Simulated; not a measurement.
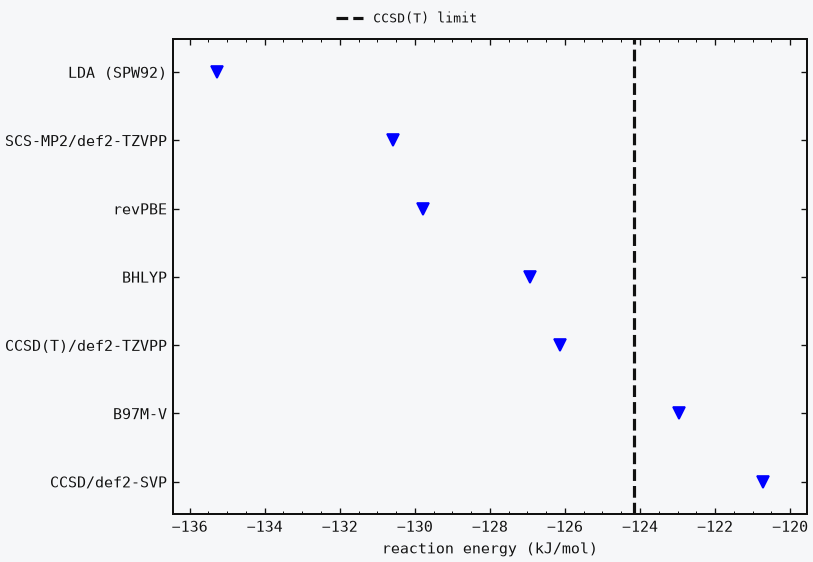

Electronic reaction energy of GaHBrF ([F][GaH][Br]) + CF₃ (F[C](F)F) [doublet] → GaBrF ([F][Ga][Br]) [doublet] + CHF₃ (FC(F)F) (SMILES in brackets) at several levels (functionals in def2-TZVPP unless a basis is named), isolated molecules at PBE0-D4 triple-zeta geometries, minima by their frequencies, no zero-point or thermal terms. The line is frozen-core CCSD(T) at the basis limit (MP2 extrapolated from triple and quadruple zeta, plus CCSD(T) less MP2 in a smaller set). No dispersion term is added to revPBE and BHLYP. The distance of SCS-MP2/def2-TZVPP, CCSD(T)/def2-TZVPP and CCSD/def2-SVP to the limit includes basis error.

What do zero-point energy and temperature add?

Zero-point change 15.3 kJ/mol; at 298.15 K and 1 bar the CCSD(T) limit plus thermal terms gives an enthalpy of reaction of −109.7 and a free energy of −108.9 kJ/mol (harmonic PBE0-D4 modes, ideal gas).

Give the values.

| level | kJ/mol | less CCSD(T) limit |
| --- | --- | --- |
| LDA (SPW92) | −135.3 | −11.1 |
| SCS-MP2/def2-TZVPP | −130.6 | −6.4 |
| revPBE | −129.8 | −5.6 |
| BHLYP | −126.9 | −2.8 |
| CCSD(T)/def2-TZVPP | −126.1 | −2.0 |
| B97M-V | −123.0 | 1.2 |
| CCSD/def2-SVP | −120.7 | 3.4 |
| CCSD(T) limit | −124.1 | 0.0 |

Note: no scalar relativity up to krypton; outer-core shells are correlated without core-valence functions, which makes the correlated values less sure.
